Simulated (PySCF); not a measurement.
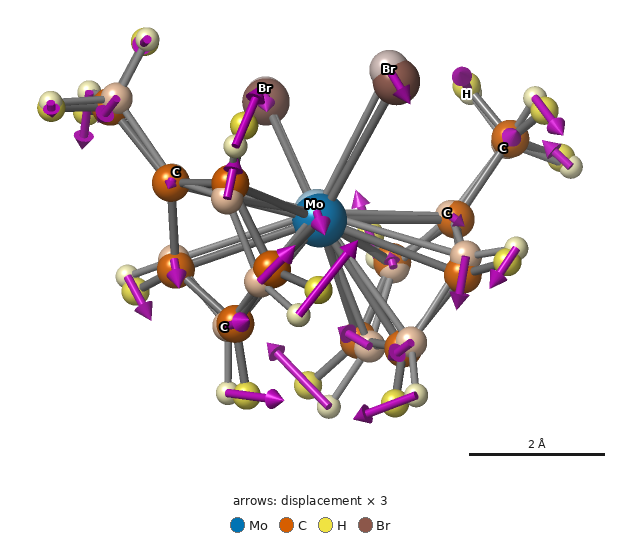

This is a relaxation of C12H14Br2Mo. The starting structure is drawn faded, the final one solid; purple arrows show the displacements, 3 times their true length. The two geometries are superimposed by the best rigid fit.

Style: ball-and-stick. Shown at a tilt.

The start comes from GFN2-xTB. Its atoms were then displaced at random by about 0.03 Å.

Computed with PBE0-D3(BJ)/def2-SVP geometry optimisation, gas phase in PySCF. 

Atoms of which element are displaced furthest, and by how much?

Hydrogen: up to 0.51 Å, against 0.27 Å for carbon.

What did the optimiser do to the structure, and how much energy did it gain?

The energy falls by 178.9 kJ/mol in 27 geometry steps. An H atom moves most after the best rigid fit: 0.51 Å. Largest moves by element: H 0.51 Å, C 0.27 Å, Br 0.20 Å, Mo 0.16 Å. Among the contacts that change: C–Mo 2.423 → 2.266 Å, C–Mo 2.386 → 2.276 Å, C–Mo 2.311 → 2.207 Å, C–Mo 2.490 → 2.387 Å. Bond angles that change, for instance: Mo–C–H 133.9° → 120.9°, Mo–C–H 132.0° → 121.6°, H–C–H 98.8° → 109.1°.

A run of the PBE0-D3(BJ)/def2-SVP geometry optimisation behind this (29 atoms in its input) took 24 min of wall time on 2 threads of AMD EPYC 9R45, with a peak memory of 3.8 GiB. The host was shared with other jobs.
